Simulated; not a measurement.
# S on Ag(111): change of the work function

How does S on the fcc site change the work function of Ag(111) as the layer fills?

Main program and level: unnamed code; plane-wave DFT, PBE, built-in PAW.

## Step 1: Starting point

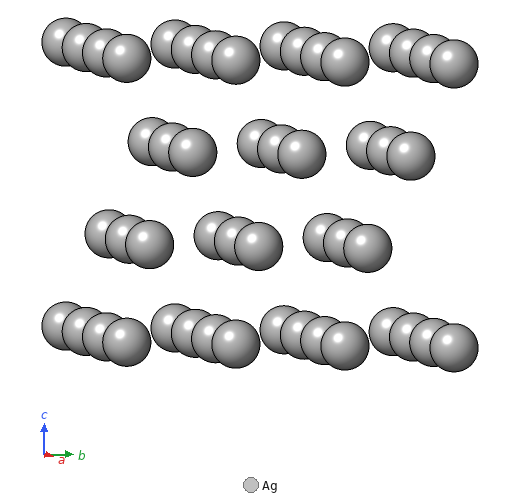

Start, viewed from the side, with the c axis up; silver light grey. 3×3×1 cells are drawn. Some periodic images of atoms are drawn too.

The cell holds 4 atoms: 4 Ag. Its edges and angles: a = 2.892 Å, b = 2.892 Å, c = 25.084 Å, α = 90.0°, β = 90.0°, γ = 60.0°. Vacuum lies along c.

## Step 2: The clean slab

The bare slab comes first, as the zero from which every change is counted. The two lowest layers are held at bulk places and the upper ones relax. The dipole correction removes the false field that a one-sided slab makes across the periodic vacuum, so each face gets a flat vacuum level of its own.

input.yaml reads:

```yaml
crystal:
  lattice:
    - [2.8920667351, 0.0, 0.0]
    - [1.4460333675, 2.504603262, 0.0]
    - [0.0, 0.0, 25.084087803]
  atoms:
    - { symbol: Ag, position: [0.0, 0.0, 0.3587931947] }
    - { symbol: Ag, position: [0.3333333333, 0.3333333333, 0.4529310649] }
    - { symbol: Ag, position: [0.6666666667, 0.6666666667, 0.5470689351] }
    - { symbol: Ag, position: [0.0, 0.0, 0.6412068053] }
kpoints:
  mp_grid: { grid: [12, 12, 1] }
hamiltonian:
  xc: pbe
scf:
  occupations: { method: fermi_dirac, width: 0.1 }
  convergence: { dr2_threshold: 1.0e-08 }
efield:
  axis: 3
  dipole_correction: true
  ramp_position: 0.97
  ramp_width: 0.06
relax:
  f_tol: 0.02
  max_steps: 60
  constraints: [{ sites: [0, 1] }]
output:
  write_potential: true
  write_density: true
  volumetric_format: npy
```

On the command line:

```console
> dft run input.yaml --threads 4 --pin off --max-ram 6144MiB --backend cpu --events-out ev --progress --plain --runs-dir out
```

Numbers of over 12 decimals in the logs are rounded to 6 here.

The log of the run:

```text
Engine: dft, x86_64-unknown-linux-gnu
Pseudopotentials: kind: paw
Pseudopotential: Ag, paw, valence charge 19, recommended cutoff 420 eV (normal), Ag.paw
Functional definition: PBE
  parameter kappa = 0.804
  parameter beta = 0.066725
  exchange = pbe_x(kappa = kappa, mu = beta*pi^2/3)
  correlation = pbe_c(beta = beta)
Crystal: 4 atoms, lattice volume = 181.696 Å³
Basis set: ecut = 420 eV, 3551 PW (Γ), exchange–correlation on 40×40×360 points (8 copies of the dense FFT grid, shifted against one another)
Bands: 46, of which v1, the nominal top of the filled ones, is band 38 counted from 1 (37 counted from 0)
Symmetry: 6 space group operations
k-points: 19 of 144 (time reversal used)
Non-local potential: Ag, projectors of the file, l = 0: 3, l = 1: 2, l = 2: 2, l = 3: 1
PAW form: soft (Blöchl's): semilocal exchange-correlation on the pseudo side does not see the compensation charge
PAW one-centre angular grid: Ag, 590 points (default); XC on 64 Gauss nodes
Initial density: superposition of atomic densities (neutral atoms: chi_scale 0, normalization atom), corrected by the library's trained network
Initial wavefunctions: pseudopotential atomic-orbital guess
Functional: x = pbe(κ = 0.804, μ = 0.219515), c = pbe(β = 0.066725)
SCF iter   1: F=—  HF=-30361.536039 eV  |F-HF|=—  |Δ(HF+E_count)|=         —  Δρ=1.43e-3  dr2=2.13e-2  ethr=1.77e-3  p=0.000 e·Å  D=2.60e-13 V/Å  ΔV_dip=-0.00 eV  dr2_dipole=1.52e-9  V_vac-E_F(+/−)=4.39/4.39 eV  ⟨swp⟩=7.4  Hψ=3672  notcnv=0  defer=12
efield: sawtooth ramp at fractional position 0.9700 (set: `efield.ramp_position`, or a place that a band, a saddle search or an elastic batch's reference lends), width 0.0600; the density the first Hamiltonian is built on has a dipole p = 0.000 e·Å; the dipole correction subtracts the counter field D = 2.60e-13 V/Å, which shifts the + side's vacuum level by -0.00 eV against the − side's; the planar-averaged density in the ramp window peaks in size at 3.3e-6 e/Å³
preconditioner: auto → LDOS  [metal: Δε(μ)=0.132 eV  Ē_g=9.346 eV  σ=0.100 eV  W_gap=0.32  n_scr=18 (ndim 8)  ℏωp=18.3 eV  f_vac=0.583  D(μ)=0.82/eV (n_scr^D=6)  β→1.0]
SCF iter   2: F=—  HF=-30361.540487 eV  |F-HF|=—  |Δ(HF+E_count)|=   4.45e-3  Δρ=1.71e-3  dr2=1.09e-2  ethr=2.80e-5  p=-0.000 e·Å  D=-9.71e-6 V/Å  ΔV_dip=0.00 eV  dr2_dipole=2.65e-10  V_vac-E_F(+/−)=4.43/4.43 eV  ⟨swp⟩=2.2  Hψ=1740  notcnv=0  defer=25
SCF iter   3: F=—  HF=-30361.538903 eV  |F-HF|=—  |Δ(HF+E_count)|=   1.58e-3  Δρ=5.15e-4  dr2=3.95e-4  ethr=1.43e-5  p=-0.000 e·Å  D=-2.42e-6 V/Å  ΔV_dip=0.00 eV  dr2_dipole=6.35e-10  V_vac-E_F(+/−)=4.45/4.45 eV  ⟨swp⟩=2.0  Hψ=1312  notcnv=0  defer=25
SCF iter   4: F=—  HF=-30361.538836 eV  |F-HF|=—  |Δ(HF+E_count)|=   6.70e-5  Δρ=7.08e-5  dr2=1.22e-5  ethr=5.20e-7  p=-0.000 e·Å  D=-1.66e-6 V/Å  ΔV_dip=0.00 eV  dr2_dipole=2.22e-10  V_vac-E_F(+/−)=4.45/4.45 eV  ⟨swp⟩=3.2  Hψ=1672  notcnv=0  defer=25
SCF iter   5: F=—  HF=-30361.538841 eV  |F-HF|=—  |Δ(HF+E_count)|=   4.57e-6  Δρ=2.65e-5  dr2=1.77e-6  ethr=1.60e-8  p=-0.000 e·Å  D=-6.24e-8 V/Å  ΔV_dip=0.00 eV  dr2_dipole=2.13e-12  V_vac-E_F(+/−)=4.45/4.45 eV  ⟨swp⟩=2.6  Hψ=1527  notcnv=0  defer=25
SCF iter   6: F=—  HF=-30361.538866 eV  |F-HF|=—  |Δ(HF+E_count)|=   2.56e-5  Δρ=9.20e-6  dr2=1.40e-7  ethr=2.33e-9  p=0.000 e·Å  D=9.55e-8 V/Å  ΔV_dip=-0.00 eV  dr2_dipole=5.77e-13  V_vac-E_F(+/−)=4.46/4.46 eV  ⟨swp⟩=2.2  Hψ=1219  notcnv=0  defer=25
SCF iter   7: F=—  HF=-30361.538866 eV  |F-HF|=—  |Δ(HF+E_count)|=   3.58e-8  Δρ=3.14e-6  dr2=2.09e-8  ethr=1.84e-10  p=0.000 e·Å  D=3.04e-8 V/Å  ΔV_dip=-0.00 eV  dr2_dipole=6.05e-13  V_vac-E_F(+/−)=4.46/4.46 eV  ⟨swp⟩=2.4  Hψ=1593  notcnv=0  defer=25
SCF iter   8: F=-30361.538866 eV  HF=-30361.538866 eV  |F-HF|=2.71e-9  |Δ(HF+E_count)|=   5.29e-9  Δρ=6.78e-7  dr2=5.64e-10  ethr=1.32e-11  p=-0.000 e·Å  D=-6.97e-9 V/Å  ΔV_dip=0.00 eV  dr2_dipole=1.63e-14  V_vac-E_F(+/−)=4.46/4.46 eV  ⟨swp⟩=8.7  Hψ=5215  notcnv=0
SCF 1 converged in 8 iterations: F = -30361.538866 eV  dr2 = 5.64e-10
  greatest PAW one-centre occupation: 1.000 electrons in one spin orbital (limit 2), on the Ag atom at site 1 (counted from 0), in its partial waves of l = 0
relax step   1: F+E_penalty+E_count = -30361.53886649 eV  Δ(F+E_penalty+E_count) = +0.000e0 eV  max|allowed force component| = 1.394e-1 eV/Å  Δτ_max = 0.0000 Å  (8 SCF iters, accepted)
Initial density: handed on by an earlier stage of this run
Initial wavefunctions: those handed on with the density
iter 1 solved again at ethr=1.65e-5 eV; its pass at ethr=3.10e-3 eV (dr2=1.25e-2 eV) is discarded
SCF iter   1: F=—  HF=-30361.545711 eV  |F-HF|=—  |Δ(HF+E_count)|=         —  Δρ=2.56e-3  dr2=1.12e-2  ethr=1.65e-5  p=-0.000 e·Å  D=-2.73e-8 V/Å  ΔV_dip=0.00 eV  dr2_dipole=8.08e-5  V_vac-E_F(+/−)=4.45/4.45 eV  ⟨swp⟩=2.0  Hψ=3443  notcnv=0  defer=33
efield: sawtooth ramp at fractional position 0.9700 (set: `efield.ramp_position`, or a place that a band, a saddle search or an elastic batch's reference lends), width 0.0600; the density the first Hamiltonian is built on has a dipole p = -0.000 e·Å; the dipole correction subtracts the counter field D = -2.73e-8 V/Å, which shifts the + side's vacuum level by +0.00 eV against the − side's; the planar-averaged density in the ramp window peaks in size at 6.5e-7 e/Å³
preconditioner: auto → LDOS  [metal: Δε(μ)=0.209 eV  Ē_g=9.267 eV  σ=0.100 eV  W_gap=0.48  n_scr=18 (ndim 8)  ℏωp=18.3 eV  f_vac=0.579  D(μ)=0.92/eV (n_scr^D=6)  β→1.0]
SCF iter   2: F=—  HF=-30361.545729 eV  |F-HF|=—  |Δ(HF+E_count)|=   1.82e-5  Δρ=2.20e-3  dr2=1.62e-2  ethr=1.47e-5  p=0.001 e·Å  D=1.26e-3 V/Å  ΔV_dip=-0.03 eV  dr2_dipole=1.53e-3  V_vac-E_F(+/−)=4.40/4.43 eV  ⟨swp⟩=2.1  Hψ=1485  notcnv=0  defer=33
SCF iter   3: F=—  HF=-30361.542237 eV  |F-HF|=—  |Δ(HF+E_count)|=   3.49e-3  Δρ=4.16e-4  dr2=3.20e-4  ethr=1.47e-5  p=-0.002 e·Å  D=-1.87e-3 V/Å  ΔV_dip=0.05 eV  dr2_dipole=4.02e-5  V_vac-E_F(+/−)=4.49/4.44 eV  ⟨swp⟩=2.0  Hψ=1399  notcnv=0  defer=33
SCF iter   4: F=—  HF=-30361.542206 eV  |F-HF|=—  |Δ(HF+E_count)|=   3.17e-5  Δρ=2.30e-4  dr2=1.11e-4  ethr=4.21e-7  p=-0.001 e·Å  D=-1.01e-3 V/Å  ΔV_dip=0.03 eV  dr2_dipole=2.24e-7  V_vac-E_F(+/−)=4.47/4.44 eV  ⟨swp⟩=2.2  Hψ=1528  notcnv=0  defer=33
SCF iter   5: F=—  HF=-30361.542194 eV  |F-HF|=—  |Δ(HF+E_count)|=   1.19e-5  Δρ=3.25e-5  dr2=3.43e-6  ethr=1.46e-7  p=-0.001 e·Å  D=-1.14e-3 V/Å  ΔV_dip=0.03 eV  dr2_dipole=7.57e-7  V_vac-E_F(+/−)=4.47/4.44 eV  ⟨swp⟩=2.0  Hψ=1327  notcnv=0  defer=33
SCF iter   6: F=—  HF=-30361.542212 eV  |F-HF|=—  |Δ(HF+E_count)|=   1.83e-5  Δρ=1.26e-5  dr2=3.00e-7  ethr=4.51e-9  p=-0.001 e·Å  D=-1.17e-3 V/Å  ΔV_dip=0.03 eV  dr2_dipole=8.74e-9  V_vac-E_F(+/−)=4.47/4.44 eV  ⟨swp⟩=2.0  Hψ=1297  notcnv=0  defer=33
SCF iter   7: F=—  HF=-30361.542212 eV  |F-HF|=—  |Δ(HF+E_count)|=   9.44e-8  Δρ=3.85e-6  dr2=3.51e-8  ethr=3.94e-10  p=-0.001 e·Å  D=-1.17e-3 V/Å  ΔV_dip=0.03 eV  dr2_dipole=2.80e-12  V_vac-E_F(+/−)=4.47/4.44 eV  ⟨swp⟩=2.0  Hψ=1501  notcnv=0  defer=33
SCF iter   8: F=-30361.542212 eV  HF=-30361.542212 eV  |F-HF|=2.99e-9  |Δ(HF+E_count)|=   2.52e-8  Δρ=8.95e-7  dr2=1.21e-9  ethr=1.32e-11  p=-0.001 e·Å  D=-1.16e-3 V/Å  ΔV_dip=0.03 eV  dr2_dipole=2.58e-11  V_vac-E_F(+/−)=4.47/4.44 eV  ⟨swp⟩=9.0  Hψ=5307  notcnv=0
SCF 2 converged in 8 iterations: F = -30361.542212 eV  dr2 = 1.21e-9
relax step   2: F+E_penalty+E_count = -30361.54221217 eV  Δ(F+E_penalty+E_count) = -3.346e-3 eV  max|allowed force component| = 5.879e-2 eV/Å  Δτ_max = 0.1208 Å  (8 SCF iters, accepted)
SCF iter   1: F=—  HF=-30361.543996 eV  |F-HF|=—  |Δ(HF+E_count)|=         —  Δρ=9.71e-4  dr2=1.77e-3  ethr=2.01e-5  p=-0.001 e·Å  D=-1.16e-3 V/Å  ΔV_dip=0.03 eV  dr2_dipole=5.25e-5  V_vac-E_F(+/−)=4.48/4.45 eV  ⟨swp⟩=3.8  Hψ=2048  notcnv=0  defer=33
efield: sawtooth ramp at fractional position 0.9700 (set: `efield.ramp_position`, or a place that a band, a saddle search or an elastic batch's reference lends), width 0.0600; the density the first Hamiltonian is built on has a dipole p = -0.001 e·Å; the dipole correction subtracts the counter field D = -1.16e-3 V/Å, which shifts the + side's vacuum level by +0.03 eV against the − side's; the planar-averaged density in the ramp window peaks in size at 7.8e-7 e/Å³
preconditioner: auto → LDOS  [metal: Δε(μ)=0.206 eV  Ē_g=9.288 eV  σ=0.100 eV  W_gap=0.47  n_scr=18 (ndim 8)  ℏωp=18.3 eV  f_vac=0.581  D(μ)=0.89/eV (n_scr^D=6)  β→1.0]
SCF iter   2: F=—  HF=-30361.544014 eV  |F-HF|=—  |Δ(HF+E_count)|=   1.81e-5  Δρ=9.28e-4  dr2=2.53e-3  ethr=2.33e-6  p=-0.002 e·Å  D=-1.70e-3 V/Å  ΔV_dip=0.04 eV  dr2_dipole=3.84e-5  V_vac-E_F(+/−)=4.50/4.46 eV  ⟨swp⟩=2.7  Hψ=1897  notcnv=0  defer=33
SCF iter   3: F=—  HF=-30361.543440 eV  |F-HF|=—  |Δ(HF+E_count)|=   5.74e-4  Δρ=1.90e-4  dr2=6.10e-5  ethr=2.33e-6  p=-0.001 e·Å  D=-6.14e-4 V/Å  ΔV_dip=0.02 eV  dr2_dipole=4.87e-6  V_vac-E_F(+/−)=4.47/4.45 eV  ⟨swp⟩=2.0  Hψ=1396  notcnv=0  defer=33
SCF iter   4: F=—  HF=-30361.543423 eV  |F-HF|=—  |Δ(HF+E_count)|=   1.78e-5  Δρ=8.92e-5  dr2=1.40e-5  ethr=8.03e-8  p=-0.001 e·Å  D=-8.67e-4 V/Å  ΔV_dip=0.02 eV  dr2_dipole=8.59e-9  V_vac-E_F(+/−)=4.47/4.45 eV  ⟨swp⟩=2.5  Hψ=1546  notcnv=0  defer=33
SCF iter   5: F=—  HF=-30361.543428 eV  |F-HF|=—  |Δ(HF+E_count)|=   5.44e-6  Δρ=1.46e-5  dr2=9.75e-7  ethr=1.84e-8  p=-0.001 e·Å  D=-8.27e-4 V/Å  ΔV_dip=0.02 eV  dr2_dipole=2.55e-7  V_vac-E_F(+/−)=4.47/4.45 eV  ⟨swp⟩=2.0  Hψ=1332  notcnv=0  defer=33
SCF iter   6: F=—  HF=-30361.543462 eV  |F-HF|=—  |Δ(HF+E_count)|=   3.41e-5  Δρ=4.76e-6  dr2=6.34e-8  ethr=1.28e-9  p=-0.001 e·Å  D=-8.00e-4 V/Å  ΔV_dip=0.02 eV  dr2_dipole=9.80e-9  V_vac-E_F(+/−)=4.47/4.45 eV  ⟨swp⟩=2.0  Hψ=1200  notcnv=0  defer=33
SCF iter   7: F=—  HF=-30361.543462 eV  |F-HF|=—  |Δ(HF+E_count)|=   2.80e-8  Δρ=1.89e-6  dr2=1.05e-8  ethr=1.32e-11  p=-0.001 e·Å  D=-7.97e-4 V/Å  ΔV_dip=0.02 eV  dr2_dipole=1.63e-11  V_vac-E_F(+/−)=4.47/4.45 eV  ⟨swp⟩=9.1  Hψ=5612  notcnv=0
SCF iter   8: F=-30361.543462 eV  HF=-30361.543462 eV  |F-HF|=9.75e-10  |Δ(HF+E_count)|=   4.10e-9  Δρ=4.65e-7  dr2=2.72e-10  ethr=1.32e-11  p=-0.001 e·Å  D=-7.96e-4 V/Å  ΔV_dip=0.02 eV  dr2_dipole=9.85e-14  V_vac-E_F(+/−)=4.47/4.45 eV  ⟨swp⟩=8.2  Hψ=5047  notcnv=0
SCF 3 converged in 8 iterations: F = -30361.543462 eV  dr2 = 2.72e-10
relax step   3: F+E_penalty+E_count = -30361.54346218 eV  Δ(F+E_penalty+E_count) = -1.250e-3 eV  max|allowed force component| = 3.526e-3 eV/Å  Δτ_max = 0.0437 Å  (8 SCF iters, accepted)
NSCF: frozen V_eff on 19 k-points
the band table was solved once a step of the walk had ended and its energy, with any forces and stress, was formed, with the checks that follow a solve (4634 applications of the Hamiltonian). They found nothing against the state; the energy, forces and stress were not computed again (output.eigenvalues in the input reference)
SCF converged after 8 iterations
Free energy (F): -30361.543462 eV
Harris-Foulkes:  -30361.543462 eV  (|F-HF|=9.75e-10)
Internal energy: -30361.511446 eV  (E = F + TS)
E sigma→0 (E₀):  -30361.527454 eV
Entropy (-TS):   -0.032016 eV (-8.004 meV/atom)
Fermi energy:    3.774940 eV
Dipole field:    D = -0.000797 V/Å  (p = -0.000800 e·Å, saw-weighted, corrected)
Work function:   Φ+ = 4.4694 eV   Φ− = 4.4494 eV
Levels:          The Fermi level and band energies are counted from a zero that moves with the ramp; work functions are not
--- Per-component energies (eV) ---
  E_band       = -1960.547775
  E_kinetic    = 2109.099075
  E_local      = -128020.276693  (includes V_loc(G=0)·N_el)
  E_nonlocal   = 320.756909
  E_hartree    = 63107.808708
  E_xc         = -738.272181
  E_vxc        = -937.843934  (∫ρ·V_xc dr)
  E_paw        = -15609.056264  (= ΣΔE_a)
  E_vpaw       = -1647.903650  (= ΣTr[D̂ρ^β])
  E_aug_tail   = 0.001306  (compensation charges beyond the density's cutoff)
  E_efield     = 0.000000  (sawtooth field / dipole correction)
  E_vefield    = 0.001582  (∫n·V_field dr)
  E_ewald      = 48468.427694
  E_smearing   = -0.032016  (= −TS)
  E_closure    = -0.000000  (closes the sum)
  Σ components = -30361.543462   (vs F -30361.543462, Δ=0.00e0)
--- Forces (eV/Å), atoms counted from 1 ---
  atom   1  Ag    -0.00000000     0.00000000    -0.13252267
  atom   2  Ag     0.00000000    -0.00000000     0.12981904
  atom   3  Ag    -0.00000000    -0.00000000     0.00352622
  atom   4  Ag    -0.00000000     0.00000000    -0.00082127
  max |Σ_I F_I| component: 1.31e-6 eV/Å
--- Band table (eV; the first three rows and the last of 19) ---
  k-point 0: bands = [... 34 lower, 0.3804, 0.4880, 0.4880, 0.7234, 0.7234, 2.7357, 3.9494, 7.7601, ... 4 higher]
  k-point 1: bands = [... 34 lower, 0.3192, 0.4035, 0.4876, 0.7293, 1.0045, 3.0032, 4.3438, 7.8970, ... 4 higher]
  k-point 2: bands = [... 34 lower, 0.1786, 0.4121, 0.4831, 0.7430, 1.5725, 3.6517, 5.3129, 8.3086, ... 4 higher]
  k-point 18: bands = [... 34 lower, 0.6631, 0.6714, 7.1502, 7.3285, 7.3357, 8.0731, 8.0825, 8.4313, ... 4 higher]
--- Relaxed structure (3 steps of the walk, 3 accepted, 0 SCFs on fresh bases) ---
  F+E_penalty+E_count = -30361.54346218 eV   max|allowed force component| = 3.526e-3 eV/Å
  atoms:
    - { symbol: Ag, position: [0.0, 0.0, 0.3587931947] }
    - { symbol: Ag, position: [0.333333, 0.333333, 0.452931] }
    - { symbol: Ag, position: [0.666667, 0.666667, 0.548158] }
    - { symbol: Ag, position: [2.5445411667508047e-18, -1.1400014543183414e-18, 0.644283] }
```

Elapsed: 4.6 s, on 4 threads of AMD EPYC 9R45, shared host; peak memory 0.6 GiB; 15 s of CPU time.

Step by step:

| step | energy less that of the first step (eV) | largest force component (eV/Å) |
| --- | --- | --- |
| 1 | 0.0000 | 0.1394 |
| 2 | -0.0033 | 0.0588 |
| 3 | -0.0046 | 0.0035 |

The run keeps the 6 symmetry operations that it works with, so distortions that break them were not tested.

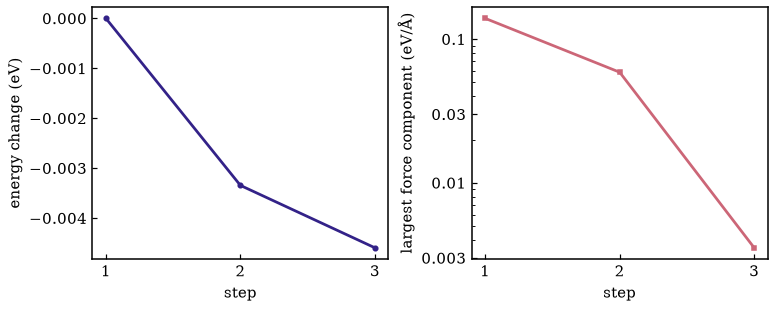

Energy and largest force along the relaxation.

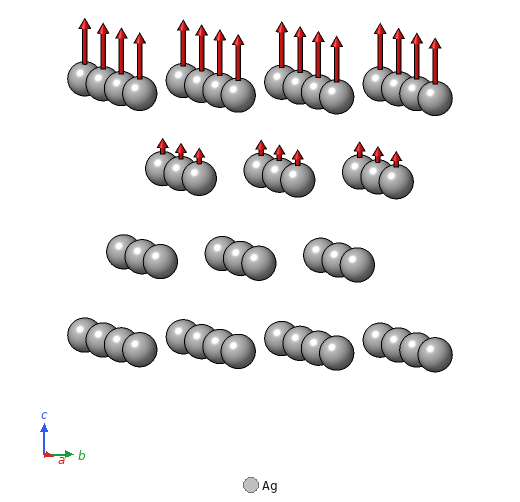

Displacements in the relaxation, exaggerated; the longest in the cell stands for 0.08 Å. 3×3×1 cells are drawn. Some periodic images of atoms are drawn too.

The atoms that moved most (Å):

| atom | dx | dy | dz | length |
| --- | --- | --- | --- | --- |
| Ag4 | 0.000 | 0.000 | 0.077 | 0.077 |
| Ag3 | 0.000 | 0.000 | 0.027 | 0.027 |

The relaxed structure:

```xyz
4
Lattice="2.8921 0.0000 0.0000 1.4460 2.5046 0.0000 0.0000 0.0000 25.0841" Properties=species:S:1:pos:R:3
Ag    0.0000    0.0000    9.0000
Ag    1.4460    0.8349   11.3614
Ag    2.8921    1.6697   13.7500
Ag    0.0000    0.0000   16.1612
```

This step gave:

- energy at zero smearing: -30361.5275 eV
- work function, upper face: 4.469 eV
- dipole along the normal: -8.00e-4 e·Å

Running mean over 2.361 Å of the planar mean; the ramp of the sawtooth is left out. Electron's electrostatic potential energy less the Fermi level against z:

| z (Å) | electron's electrostatic potential energy less the Fermi level (eV) |
| --- | --- |
| 4 | 4.45 |
| 5 | 4.44 |
| 6 | 4.38 |
| 7 | 3.48 |
| 8 | -2.25 |
| 9 | -5.85 |
| 10 | -6.03 |
| 11 | -6.05 |
| 12 | -5.92 |
| 13 | -5.89 |
| 14 | -5.97 |
| 15 | -5.68 |
| 16 | -5.86 |
| 17 | -3.28 |
| 18 | 2.97 |
| 19 | 4.36 |
| 20 | 4.46 |
| 21 | 4.47 |
| 22 | 4.47 |

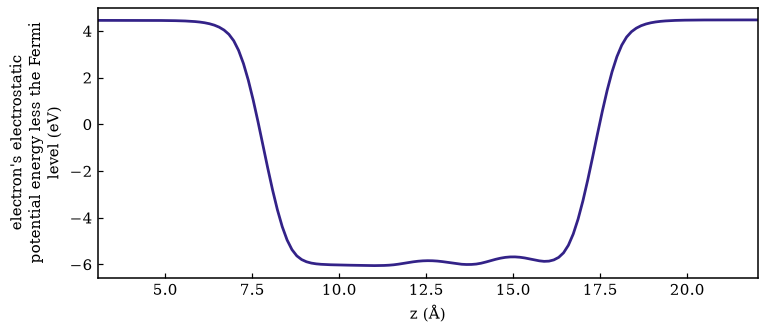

Electron's electrostatic potential energy less the Fermi level, plotted against z.

The relaxation took 3 steps and lowered the energy by 0.0046 eV; the largest force on the free atoms ends at 0.0035 eV/Å.

The work function of the upper face is 4.47 eV.

(Continued in part 2 of 3.)

[Logs are printed without paths, hosts, clocks, repeated set-up lines and the standing remarks that a program may print on its own settings, such as how far it seeks lower states.]

[Hosts, paths, dates, database ids (printed as entryN), source tags and the programs' standing remarks are cut or masked in the printed files.]

[Maps of the electrostatic potential energy from the program leave out the sawtooth potential of an applied field or a dipole correction, so their vacuum need not be flat; planar profiles and work functions include it.]
